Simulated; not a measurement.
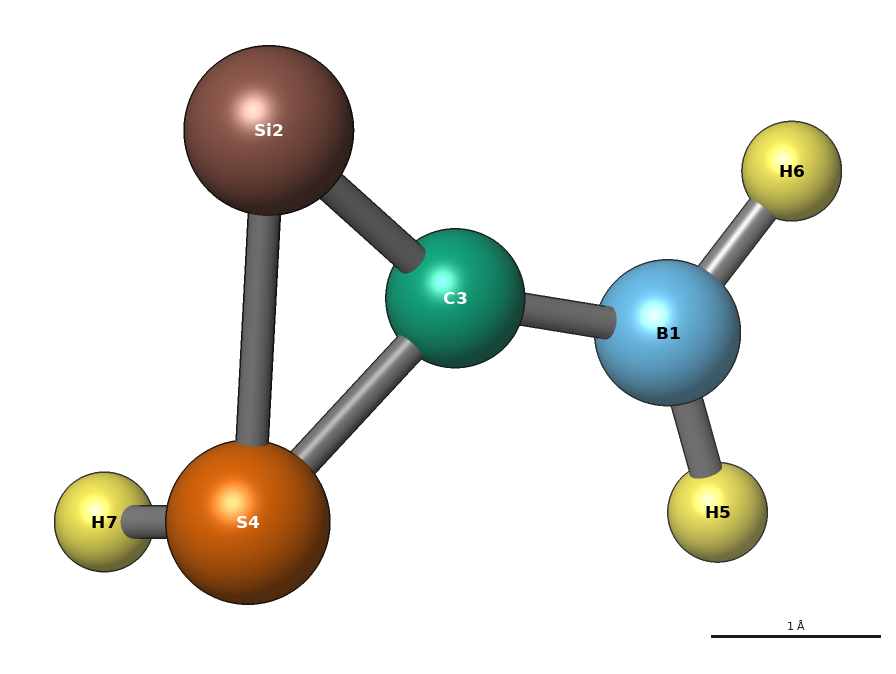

Computed geometry: PBE-D4/def2-SVP optimisation. No frequency run is at hand to confirm it as a minimum.

List the bonds and their lengths.

| bond | length (Å) |
| --- | --- |
| B1–C3 | 1.507 |
| B1–H5 | 1.218 |
| B1–H6 | 1.221 |
| Si2–C3 | 1.766 |
| Si2–S4 | 2.385 |
| C3–S4 | 1.871 |
| S4–H7 | 1.377 |

Timing: the calculation behind this (7 atoms in its input) took 36 s on 2 threads of Arm Neoverse V2. The host was shared with other jobs. The program was a development build.
